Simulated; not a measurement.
CH3BClFO: several calculations on one system

## 1. Relaxation

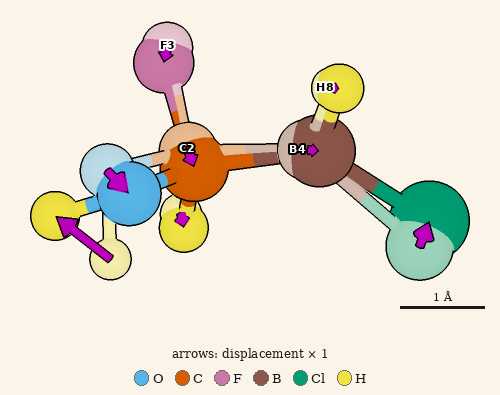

This is a relaxation of CH₃BClFO. The starting structure is drawn faded, the final one solid; purple arrows show the displacements, at their true length. The two geometries are superimposed by the best rigid fit.

A ball-and-stick model, seen face on.

The run was meant to prepare an end point of a later path (torsion) calculation, from a guessed geometry; whether the relaxed structure still is that end point isn't judged here.

The calculation used RKS B3LYP-D4/def2-SVP.

Input
```yaml
crystal:
  periodic: [false, false, false]
  atoms:
    - { symbol: O, position_ang: [0.2881, 0.1121, 1.5296] }
    - { symbol: C, position_ang: [0.5726, -0.0868, 0.1784] }
    - { symbol: F, position_ang: [1.3402, -1.2091, 0.0967] }
    - { symbol: B, position_ang: [-0.6683, -0.3243, -0.6797] }
    - { symbol: Cl, position_ang: [-1.15, 0.7531, -2.1197] }
    - { symbol: H, position_ang: [-0.0318, 1.1265, 1.578] }
    - { symbol: H, position_ang: [1.1712, 0.7774, -0.2393] }
    - { symbol: H, position_ang: [-1.4299, -1.206, -0.3999] }
basis:
  gaussian: { orbitals: def2-SVP }
hamiltonian:
  xc: b3lyp
  dispersion: d4
relax:
  f_tol: 0.015
  max_steps: 40
output:
  orbitals: {}
```

Command:
```bash
dft run input.yaml --threads 1 --pin off --max-ram 2048MiB --backend cpu --events-out ev --progress --plain --runs-dir out
```

Question: What happened in the run?

Answer: Over 21 accepted moves (24 points after the start) the energy falls by 15.3 kcal/mol. The largest force component goes from 3.6 to 0.014 eV/Å. The line search rejected the trial steps at points 7, 12, 17 of the run, counted from 0. H6 moves most after the best rigid fit: 0.88 Å. Largest moves by element: H 0.88 Å, O 0.41 Å, Cl 0.37 Å, C 0.21 Å, F 0.19 Å, B 0.14 Å. Among the contacts that change: B4–Cl5 1.862 → 1.747 Å, O1–H6 1.065 → 0.968 Å, C2–B4 1.527 → 1.590 Å, C2–F3 1.362 → 1.407 Å. Bond angles that change, for instance: C2–O1–H6 104.0° → 109.7°, O1–C2–B4 113.6° → 108.0°, B4–C2–H7 110.0° → 115.1°. Among other motions, groups turn about O1–C2 by about 90°.

## 2. Relaxation

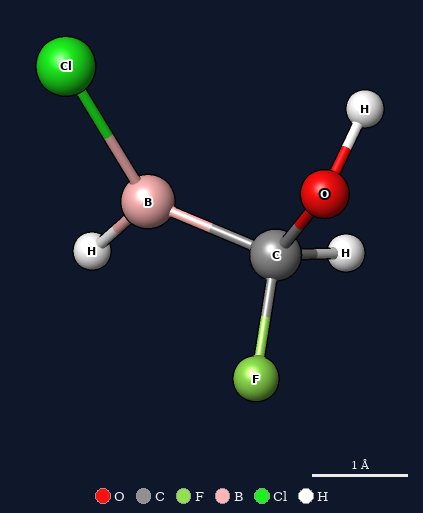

This is the input geometry for a relaxation of CH₃BClFO. A ball-and-stick model, seen at a tilt.

The run was meant to prepare an end point of a later path (torsion) calculation, from a guessed geometry; whether the relaxed structure still is that end point isn't judged here.

Computed with RKS B3LYP-D4/def2-SVP.

Input file:
```yaml
crystal:
  periodic: [false, false, false]
  atoms:
    - { symbol: O, position_ang: [0.2881, 0.1121, 1.5296] }
    - { symbol: C, position_ang: [0.5726, -0.0868, 0.1784] }
    - { symbol: F, position_ang: [1.3402, -1.2091, 0.0967] }
    - { symbol: B, position_ang: [-0.6683, -0.3243, -0.6797] }
    - { symbol: Cl, position_ang: [-2.40445, -0.32508, -0.00723] }
    - { symbol: H, position_ang: [-0.0318, 1.1265, 1.578] }
    - { symbol: H, position_ang: [1.1712, 0.7774, -0.2393] }
    - { symbol: H, position_ang: [-0.55046, -0.59056, -1.842] }
basis:
  gaussian: { orbitals: def2-SVP }
hamiltonian:
  xc: b3lyp
  dispersion: d4
relax:
  f_tol: 0.015
  max_steps: 40
```

Command:
```bash
dft run input.yaml --threads 1 --pin off --max-ram 2048MiB --backend cpu --events-out ev --progress --plain --runs-dir out
```

What does the optimiser find from here?

The largest move after the best rigid fit is that of H6, 0.79 Å. Largest moves by element: H 0.79 Å, O 0.68 Å, F 0.35 Å, Cl 0.25 Å, C 0.18 Å, B 0.08 Å. Near-neighbour distances that change, for instance: B4–Cl5 1.862 → 1.754 Å, O1–H6 1.065 → 0.971 Å, C2–B4 1.527 → 1.590 Å, C2–F3 1.362 → 1.425 Å. Bond angles that change, for instance: F3–C2–B4 107.2° → 98.5°, C2–B4–Cl5 123.7° → 117.9°, B4–C2–H7 110.0° → 115.0°. Among other motions, groups turn about O1–C2 by about 120°, C2–B4 by about 25°. The energy falls by 17.7 kcal/mol in 19 accepted moves (23 points after the start). The largest force component goes from 3.7 to 0.0053 eV/Å. The line search rejected the trial steps at points 7, 11, 17, 22 of the run, counted from 0.

Final geometry:

```xyz
8

O     0.4525    0.7368    1.3225
C     0.6275    0.0833    0.1350
F     1.0950   -1.2461    0.3440
B    -0.6687   -0.2546   -0.7224
Cl   -2.2007   -0.3876    0.1222
H    -0.3791    0.4368    1.7234
H     1.4265    0.6072   -0.4142
H    -0.6359   -0.4957   -1.8961
```

After the run, drawn alike:

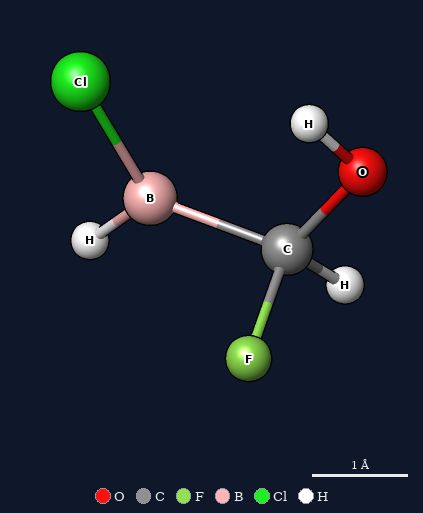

## 3. Path

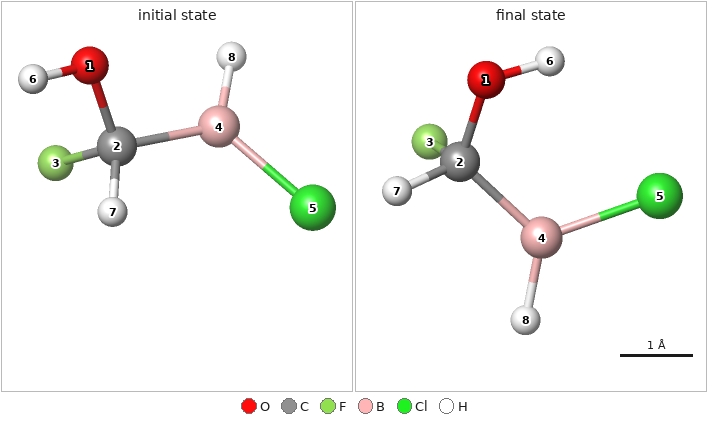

The two relaxed end points of a path for CH3BClFO. Style: ball-and-stick. Shown at a tilt.

Level of theory: RKS B3LYP-D4/def2-SVP.

Set-up: 7 movable images; climbing image; force threshold 0.05 eV/Å; iteration limit 37.

Start:
```xyz
8

O    -0.0414    0.3265    1.4200
C     0.4461    0.0910    0.1527
F     1.3130   -1.0168    0.1437
B    -0.7741   -0.3416   -0.7705
Cl   -1.0485    0.4517   -2.3028
H     0.6491    0.7294    1.9659
H     1.0467    0.9381   -0.2304
H    -1.4988   -1.2354   -0.4347
```

End:
```xyz
8

O     0.4878    0.9209    1.1525
C     0.6778    0.0319    0.1320
F     0.8392   -1.2936    0.6287
B    -0.5403   -0.2331   -0.8557
Cl   -2.1624    0.0668   -0.2585
H    -0.4310    0.8527    1.4580
H     1.6287    0.2937   -0.3597
H    -0.4077   -0.6964   -1.9532
```

**Predict the minimum-energy path and its barrier.**

Forward barrier 4.39 kcal/mol, backward barrier 5.73 kcal/mol, with image 5 at the top; the reaction energy is −1.33 kcal/mol. The motion is a rotation about the C2–B4 bond by about 150°, with a turn of about 205° about O1–C2. No bond forms or breaks between the ends. Among the angles between lasting bonds that change up to the highest image: F3–C2–B4 104.8° → 110.3°, O1–C2–F3 111.0° → 106.1°. The band converged in 13 iterations. The largest component of the band force went from 27 to 0.038 eV/Å. The climbing image converged on the top of the path. Its vibrational analysis gives one imaginary mode (120i cm⁻¹), as a transition state must have.

Energies of the converged images:

| image | path (Å) | E (kcal/mol) |
| --- | --- | --- |
| 0 | 0.00 | 0.00 |
| 1 | 0.53 | 0.06 |
| 2 | 1.06 | 0.46 |
| 3 | 1.60 | 2.34 |
| 4 | 2.13 | 3.82 |
| 5 | 2.66 | 4.39 |
| 6 | 3.39 | 1.98 |
| 7 | 4.11 | -0.34 |
| 8 | 4.84 | -1.33 |

The geometry at the top of the path:

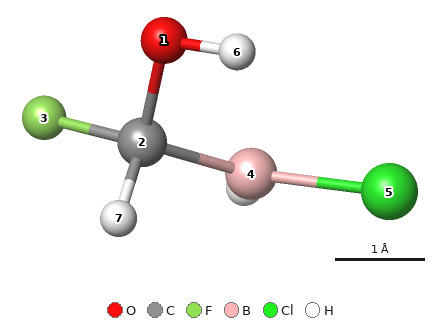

Cost: 5.4 min on 1 thread of Arm Neoverse V2, on a shared host, peak memory 0.27 GiB.
